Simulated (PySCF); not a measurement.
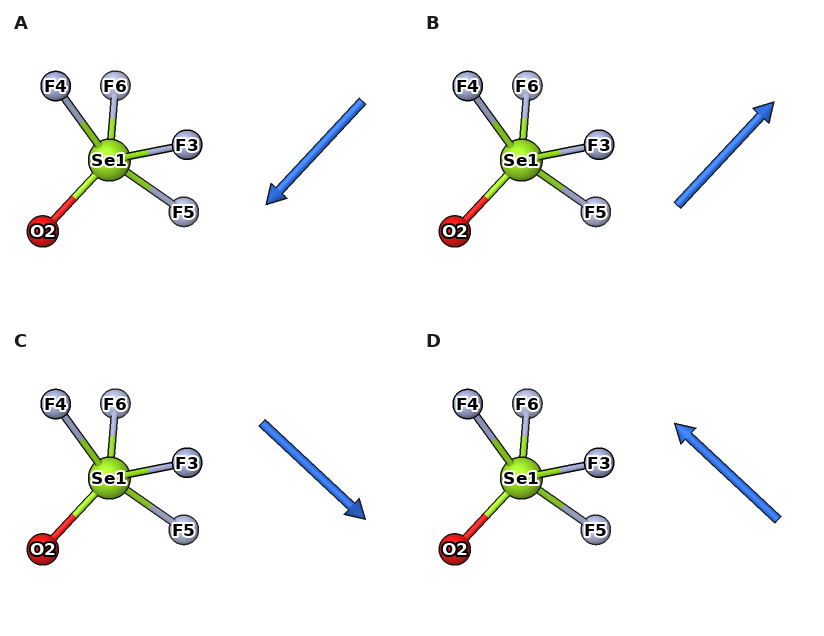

The same molecule four times, each with an arrow. The computed structure is the end point of a B3LYP/def2-SVP optimisation. Level of theory: RKS-based B3LYP, Se def2-SVP, O def2-SVP, F def2-SVP; non-relativistic; density fitting (PySCF 2.14.0).

> Which arrow points along the dipole moment, from the negative to the positive end?

B. The dipole moment is 0.69 D; it points from the side of O2 to the side of F3, F6 (the outermost atoms at the two ends).

The PySCF run behind this (6 atoms in its input) took 35 s of wall time on 4 threads (processor not recorded).
